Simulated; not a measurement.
## Quasiparticle gap of Ti2CO2/Ti2CO2 (MXene bilayer)

Wanted: the fundamental gap of Ti2CO2/Ti2CO2 (MXene bilayer) with a many-body correction, and what it costs.

Method: HSE06, then G0W0 on it, plane waves, PAW, in the unnamed code.

### Step 1. Starting point

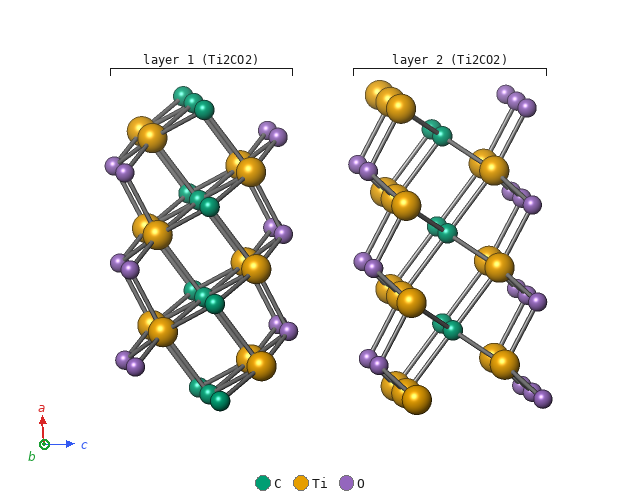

The starting structure, seen from the side, with the c axis across the page (carbon teal, titanium orange, oxygen purple). 3×2×1 cells are drawn. Bonds to atoms that aren't drawn are left out. Some periodic images of atoms are drawn too.

The cell holds 10 atoms: 2 C, 4 Ti and 4 O. Cell: a = 2.985 Å, b = 2.985 Å, c = 45.500 Å, α = 90.0°, β = 90.0°, γ = 120.0°. Regions: layer 1 (Ti2CO2), 5 atoms (1 C, 2 Ti and 2 O); layer 2 (Ti2CO2), 5 atoms (1 C, 2 Ti and 2 O). Vacuum lies along c.

The structure was relaxed with PBEsol-D3(BJ). The runs that relaxed it are not among those shown. The Coulomb interaction is cut off across the vacuum.

### Step 2. HSE06 levels on the mesh and at the corners of the zone

HSE06 mixes in a quarter of exact exchange at short range. Exchange couples all pairs of k points, which makes a full band path dear, so levels are read on the mesh and at chosen points.

This step: DFT, HSE06, plane waves, PAW; PAW set soft_1.

input.yaml

```yaml
crystal:
  lattice:
    - [2.9853103339, 0.0, 0.0]
    - [-1.4926551669, 2.5853545873, 0.0]
    - [0.0, 0.0, 45.5]
  atoms:
    - { symbol: C, position: [0.0, 0.0, 0.425971892] }
    - { symbol: Ti, position: [0.3333333333, 0.6666666667, 0.4543806362] }
    - { symbol: Ti, position: [0.6666666667, 0.3333333333, 0.3975927658] }
    - { symbol: O, position: [0.6666666667, 0.3333333333, 0.4740695029] }
    - { symbol: O, position: [0.3333333333, 0.6666666667, 0.3776272809] }
    - { symbol: C, position: [0.6666666667, 0.3333333333, 0.5740211048] }
    - { symbol: Ti, position: [0.3333333333, 0.6666666667, 0.6024019226] }
    - { symbol: Ti, position: [0.0, 0.0, 0.5456576763] }
    - { symbol: O, position: [0.0, 0.0, 0.6223727191] }
    - { symbol: O, position: [0.3333333333, 0.6666666667, 0.5258329942] }
  periodic: [true, true, false]
kpoints:
  mp_grid: { grid: [6, 6, 1] }
  band_path:
    path: [[0.0, 0.0, 0.0], [0.5, 0.0, 0.0], [0.3333333333, 0.3333333333, 0.0]]
    npoints: 1
hamiltonian:
  xc: hse06
  pseudopotentials: { kind: paw, paw: { folder: soft_1 } }
scf:
  occupations: { method: fixed }
  n_extra_bands: 7
output:
  eigenvalues: true
```

Run with:

```sh
dft run input.yaml --threads 4 --pin off --max-ram 17510MiB --backend cpu --events-out ev --progress --plain --runs-dir out
```

Numbers of over 12 decimals in the logs are rounded to 6 here.

Output:

```text
scf.n_extra_bands = 7 over 40 filled bands (N_el = 80.0): the run solves 47 bands
Engine: dft, aarch64-unknown-linux-gnu
Pseudopotentials: kind: paw
Pseudopotential: C, paw, valence charge 4, recommended cutoff 420 eV (normal), soft_1/C.paw
Pseudopotential: Ti, paw, valence charge 12, recommended cutoff 420 eV (normal), soft_1/Ti.paw
Pseudopotential: O, paw, valence charge 6, recommended cutoff 420 eV (normal), soft_1/O.paw
Functional definition: HSE06
  parameter a = 0.25
  parameter omega = 0.11/bohr
  exchange = pbe_x - a*pbe_x_sr(omega) + a*exact_x_sr(omega)
  correlation = pbe_c
davidson cushion auto → on  (no smearing: the cushion is to keep the highest requested band from converging to the state above it; pin scf.eigensolver.cushion to override)
Crystal: 10 atoms, lattice volume = 351.173 Å³
Basis set: ecut = 420 eV, 6669 PW (Γ)
Bands: 47, of which v1, the nominal top of the filled ones, is band 40 counted from 1 (39 counted from 0)
Symmetry: 6 space group operations
Space group: P3m1 (ITA 156), of the structure as read, at distance tolerance 7.1e-5 Å
k-points: 7 of 36 (time reversal used)
Non-local potential: C, projectors of the file, l = 0: 2, l = 1: 2, l = 2: 1
Non-local potential: Ti, projectors of the file, l = 0: 3, l = 1: 2, l = 2: 3, l = 3: 1
Non-local potential: O, projectors of the file, l = 0: 2, l = 1: 2, l = 2: 1
PAW form: soft (Blöchl's): semilocal exchange-correlation on the pseudo side does not see the compensation charge
PAW frozen core: C, regenerated for the run's functional, and the local potential with it (the file was generated under x = pbe(κ = 0.804, μ = 0.219515), c = pbe(β = 0.066725))
PAW frozen core: Ti, regenerated for the run's functional, and the local potential with it (the file was generated under x = pbe(κ = 0.804, μ = 0.219515), c = pbe(β = 0.066725))
PAW frozen core: O, regenerated for the run's functional, and the local potential with it (the file was generated under x = pbe(κ = 0.804, μ = 0.219515), c = pbe(β = 0.066725))
PAW one-centre angular grid: C, 110 points (default); XC on 64 Gauss nodes
PAW one-centre angular grid: Ti, 590 points (default); XC on 64 Gauss nodes
PAW one-centre angular grid: O, 110 points (default); XC on 96 Gauss nodes
Initial density: superposition of atomic densities (neutral atoms: chi_scale 0, normalization atom)
Initial wavefunctions: pseudopotential atomic-orbital guess
Functional: x = pbe(κ = 0.804, μ = 0.219515), c = pbe(β = 0.066725), warm-up for x = pbe(κ = 0.804, μ = 0.219515) + 0.25 (exact − pbe) at short range (hse, ω = 0.207870 Å⁻¹), c = pbe(β = 0.066725); HSE06 as pw.x's `hse` composes it (authors' and Libxc's form: `xc: wpbeh`)
iter 1 solved again at ethr=7.74e-2 eV; its pass at ethr=1.00e-1 eV (dr2=6.19e1 eV) is discarded
SCF iter   1: F=—  HF=-12794.839292 eV  |F-HF|=—  |Δ(HF+E_count)|=         —  Δρ=1.22e-1  dr2=6.15e1  ethr=7.74e-2  ⟨swp⟩=2.0  Hψ=1740  notcnv=0
preconditioner: auto → none  [insulator: Δε(μ)=2.811 eV  Ē_g=11.015 eV  n_scr=30 (ndim 8)  ℏωp=13.7 eV  f_vac=0.684]
SCF iter   2: F=—  HF=-12801.305715 eV  |F-HF|=—  |Δ(HF+E_count)|=    6.47e0  Δρ=2.08e-1  dr2=1.70e2  ethr=7.69e-2  ⟨swp⟩=4.6  Hψ=1075  notcnv=0  recentre
SCF iter   3: F=—  HF=-12782.765812 eV  |F-HF|=—  |Δ(HF+E_count)|=    1.85e1  Δρ=5.10e-2  dr2=1.16e1  ethr=7.69e-2  ⟨swp⟩=4.1  Hψ=954  notcnv=0
SCF iter   4: F=—  HF=-12780.915367 eV  |F-HF|=—  |Δ(HF+E_count)|=    1.85e0  Δρ=2.48e-2  dr2=2.86e0  ethr=1.45e-2  ⟨swp⟩=3.9  Hψ=770  notcnv=0
SCF iter   5: F=—  HF=-12780.960154 eV  |F-HF|=—  |Δ(HF+E_count)|=   4.48e-2  Δρ=1.59e-2  dr2=7.60e0  ethr=3.58e-3  ⟨swp⟩=4.0  Hψ=856  notcnv=0  recentre
SCF iter   6: F=—  HF=-12780.787202 eV  |F-HF|=—  |Δ(HF+E_count)|=   1.73e-1  Δρ=1.39e-2  dr2=3.43e0  ethr=3.58e-3  ⟨swp⟩=3.7  Hψ=778  notcnv=0
iter 7 solved again at ethr=2.30e-4 eV; its pass at ethr=3.58e-3 eV (dr2=1.84e-1 eV) is discarded
SCF iter   7: F=—  HF=-12780.625618 eV  |F-HF|=—  |Δ(HF+E_count)|=   1.62e-1  Δρ=9.26e-3  dr2=2.02e-1  ethr=2.30e-4  ⟨swp⟩=3.6  Hψ=1490  notcnv=0
SCF iter   8: F=—  HF=-12780.622738 eV  |F-HF|=—  |Δ(HF+E_count)|=   2.88e-3  Δρ=3.62e-3  dr2=2.20e-1  ethr=2.30e-4  ⟨swp⟩=4.0  Hψ=868  notcnv=0
[...]
SCF 1 stopped early in 19 iterations: F = -12780.604036 eV  dr2 = 5.96e-7
  greatest PAW one-centre occupation: 0.999 electrons in one spin orbital (limit 2), on the Ti atom at site 2 (counted from 0), in its partial waves of l = 0
Initial density: handed on by an earlier stage of this run
Initial wavefunctions: those handed on with the density
Functional: x = pbe(κ = 0.804, μ = 0.219515) + 0.25 (exact − pbe) at short range (hse, ω = 0.207870 Å⁻¹), c = pbe(β = 0.066725); HSE06 as pw.x's `hse` composes it (authors' and Libxc's form: `xc: wpbeh`)
Exchange kernel: α = 0.2500, screened, ω = 0.2079 Å⁻¹, Wigner–Seitz truncation, v(0) = 1042.4854 eV·Å³, q-mesh 6×6×1, nearest image of the exchange supercell L = 17.91 Å, pair-density grid 15×15×216, without the augmentation charges, whose exchange is taken in its separable form by FFT convolution over the k-point mesh (sized by the pseudopotential files, 18×18×320 at the most), smooth part of the exact exchange by density-matrix convolution
Frozen-core exchange: fock
[...]
preconditioner: auto → none  [insulator: Δε(μ)=1.071 eV  Ē_g=11.117 eV  n_scr=30 (ndim 8)  ℏωp=13.7 eV  f_vac=0.696]
[...]
SCF iter   9: F=—  HF=-12778.346257 eV  |F-HF|=—  |Δ(HF+E_count)|=   1.05e-5  Δρ=1.26e-4  dr2=4.28e-4  ethr=7.45e-9  ⟨swp⟩=5.6  Hψ=1209  notcnv=0
SCF iter  10: F=-12778.346142 eV  HF=-12778.346222 eV  |F-HF|=8.02e-5  |Δ(HF+E_count)|=   3.58e-5  Δρ=6.33e-5  dr2=9.60e-5  ethr=7.45e-9  ⟨swp⟩=4.7  Hψ=954  notcnv=0
SCF 2 stopped early in 10 iterations: F = -12778.346142 eV  dr2 = 9.60e-5
  greatest PAW one-centre occupation: 0.999 electrons in one spin orbital (limit 2), on the Ti atom at site 7 (counted from 0), in its partial waves of l = 0
hybrid outer 1: dexx = +1.173e-1 eV, tail = 5.04e-4 eV
Exchange kernel: α = 0.2500, screened, ω = 0.2079 Å⁻¹, Wigner–Seitz truncation, v(0) = 1042.4854 eV·Å³, q-mesh 6×6×1, nearest image of the exchange supercell L = 17.91 Å, pair-density grid 15×15×216, without the augmentation charges, whose exchange is taken in its separable form by FFT convolution over the k-point mesh (sized by the pseudopotential files, 18×18×320 at the most), smooth part of the exact exchange by density-matrix convolution
Frozen-core exchange: fock
SCF iter   1: F=—  HF=-12778.345373 eV  |F-HF|=—  |Δ(HF+E_count)|=         —  Δρ=1.66e-4  dr2=1.40e-4  ethr=3.15e-6  ⟨swp⟩=4.7  Hψ=783  notcnv=0
preconditioner: auto → none  [insulator: Δε(μ)=0.823 eV  Ē_g=10.572 eV  n_scr=30 (ndim 8)  ℏωp=13.7 eV  f_vac=0.697]
iter 2 solved again at ethr=3.52e-9 eV; its pass at ethr=1.66e-7 eV (dr2=2.82e-6 eV) is discarded
SCF iter   2: F=—  HF=-12778.345348 eV  |F-HF|=—  |Δ(HF+E_count)|=   2.54e-5  Δρ=3.07e-5  dr2=1.25e-5  ethr=3.52e-9  ⟨swp⟩=3.4  Hψ=1808  notcnv=0
SCF iter   3: F=—  HF=-12778.345428 eV  |F-HF|=—  |Δ(HF+E_count)|=   8.02e-5  Δρ=4.02e-5  dr2=7.86e-6  ethr=3.52e-9  ⟨swp⟩=6.4  Hψ=1183  notcnv=0
SCF iter   4: F=—  HF=-12778.345426 eV  |F-HF|=—  |Δ(HF+E_count)|=   1.32e-6  Δρ=9.15e-6  dr2=3.29e-6  ethr=3.52e-9  ⟨swp⟩=4.0  Hψ=900  notcnv=0
SCF iter   5: F=—  HF=-12778.345439 eV  |F-HF|=—  |Δ(HF+E_count)|=   1.29e-5  Δρ=1.40e-5  dr2=8.02e-7  ethr=1.92e-10  ⟨swp⟩=7.1  Hψ=1265  notcnv=0
SCF iter   6: F=—  HF=-12778.345442 eV  |F-HF|=—  |Δ(HF+E_count)|=   2.39e-6  Δρ=8.14e-6  dr2=2.64e-7  ethr=1.92e-10  ⟨swp⟩=6.6  Hψ=1137  notcnv=0  defer=4
SCF iter   7: F=-12778.345442 eV  HF=-12778.345442 eV  |F-HF|=1.94e-8  |Δ(HF+E_count)|=   1.93e-7  Δρ=2.67e-6  dr2=2.61e-8  ethr=1.92e-10  ⟨swp⟩=6.3  Hψ=1101  notcnv=0
SCF 3 converged in 7 iterations: F = -12778.345442 eV  dr2 = 2.61e-8
hybrid outer 2: dexx = +1.642e-4 eV, tail = 5.81e-7 eV, Δε = 9.79e-3 eV (about 2.56e-4 eV left of the loop's levels)
NSCF: frozen V_eff on 3 k-points
hybrid SCF converged: 2 outer / 17 inner (+19 warm-up), last move |dexx| = 1.64e-4 eV, tail = 5.81e-7 eV
Stability not checked: this state was not tested for a lower state beside it, because the functional holds exact exchange (a hybrid, or Hartree-Fock), whose exchange loop this test does not read (fock_operator; see scf.lower_state_search)
Free energy (F): -12778.345449 eV
Frozen-core exchange: fock
Harris-Foulkes:  -12778.345449 eV  (|F-HF|=1.94e-8)
Internal energy: -12778.345449 eV  (E = F + TS)
E sigma→0 (E₀):  -12778.345449 eV
Fermi energy:    -6.237154 eV
--- Per-component energies (eV) ---
  E_band       = -2279.501192
  E_kinetic    = 1974.717162
  E_local      = -535166.911386  (includes V_loc(G=0)·N_el)
  E_nonlocal   = 473.335628
  E_hartree    = 266272.550197
  E_xc         = -686.056281
  E_vxc        = -856.138760  (∫ρ·V_xc dr)
  E_exx        = -254.497160  (= α·E_x^exact, valence–valence)
  E_paw        = -4919.424342  (= ΣΔE_a)
  E_vpaw       = -740.604333  (= ΣTr[D̂ρ^β])
  E_aug_tail   = 0.002856  (compensation charges beyond the density's cutoff)
  E_ewald      = 259528.766705
  E_core_change = -0.828828  (= ΣΔE_core)
  E_smearing   = -0.000000  (= −TS)
  E_closure    = -0.000000  (closes the sum)
  Σ components = -12778.345449   (vs F -12778.345449, Δ=-3.64e-12)
--- Band table (eV; the first three rows and the last of 7) ---
  k-point 0: bands = [... 36 lower, -6.4468, -6.4468, -6.2372, -6.2372, -4.9199, -4.9199, -4.7239, -4.7239, ... 3 higher]
  k-point 1: bands = [... 36 lower, -7.7134, -7.5638, -7.4901, -7.3587, -4.8934, -4.6922, -4.0478, -3.8497, ... 3 higher]
  k-point 2: bands = [... 36 lower, -8.6390, -8.4375, -8.2488, -8.0468, -5.2307, -5.0178, -3.6129, -3.5605, ... 3 higher]
  k-point 6: bands = [... 36 lower, -9.9233, -9.9131, -9.7134, -9.6866, -4.2413, -4.0534, -3.7119, -3.6893, ... 3 higher]
  the weakly bound empty levels are not read free of the cell's end (exact_exchange)
```

It took 3 min on 4 threads of Arm Neoverse V1, shared host; peak memory 5 GiB; 11 min of CPU time.

The column dr2 measures how far the density is from self-consistency, as an energy; F and HF (Harris–Foulkes) agree once it is small.

Numbers from this step:

- gap: 0.8189 eV
- valence top at: Γ
- conduction bottom at: M
- least direct gap: 1.317 eV
- cell height: 45.5 Å
- thickness between outer atoms: 11.14 Å
- ionisation potential (top face): 6.137 eV
- electron affinity (top face): 5.318 eV
- exact-exchange fraction: 0.25

The gap is indirect, with the least direct gap 0.50 eV higher.

(Part 1 of 2 ends here.)

[Paths, hosts, dates, memory and timing lines, banners, echoed tables and standing remarks are left out of the program output.]

[Logs are printed without paths, hosts, clocks, repeated set-up lines and the standing remarks that a program may print on its own settings, such as how far it seeks lower states.]

[Runs of the session that timed out or met a known fault of the program may be left out.]

[Cells called generated may have been cut or substituted from an entry of the Crystallography Open Database or the Materials Project.]

[Hosts, paths, dates, database ids (printed as entryN), source tags and the programs' standing remarks are cut or masked in the printed files.]
